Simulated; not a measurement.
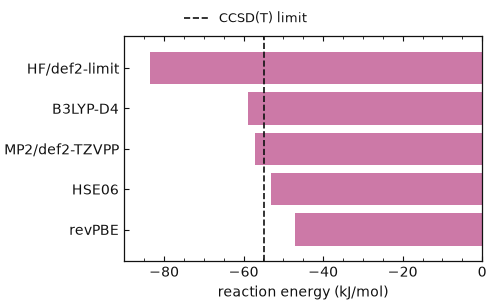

Electronic reaction energy of SiH₃SeO₂F (O[Si](O)(F)[SeH]) + H₂O (O) → SiH₃O₃F (O[Si](O)(O)F) + H₂Se ([SeH2]) (SMILES in brackets) at several levels (functionals in def2-TZVPP unless a basis is named), isolated molecules at PBE0-D4 triple-zeta geometries, minima by their frequencies, no zero-point or thermal terms. The line is frozen-core CCSD(T) at the basis limit (MP2 extrapolated from triple and quadruple zeta, plus CCSD(T) less MP2 in a smaller set). No dispersion term is added to HSE06 and revPBE. The distance of MP2/def2-TZVPP to the limit includes basis error. The limit lies 7.7 kJ/mol from CCSD(T)/def2-TZVPP, so the line itself is uncertain by a part of that.

Q: What range do the values span, the line included?

A: From −83.5 kJ/mol (HF/def2-limit) to −47.1 kJ/mol (revPBE).

Q: What do zero-point energy and temperature add?

A: Zero-point change −5.1 kJ/mol; at 298.15 K and 1 bar the CCSD(T) limit plus thermal terms gives an enthalpy of reaction of −62.2 and a free energy of −58.6 kJ/mol (harmonic PBE0-D4 modes, ideal gas).

Known limits of this run: no scalar relativity up to krypton; outer-core shells are correlated without core-valence functions, which makes the correlated values less sure.
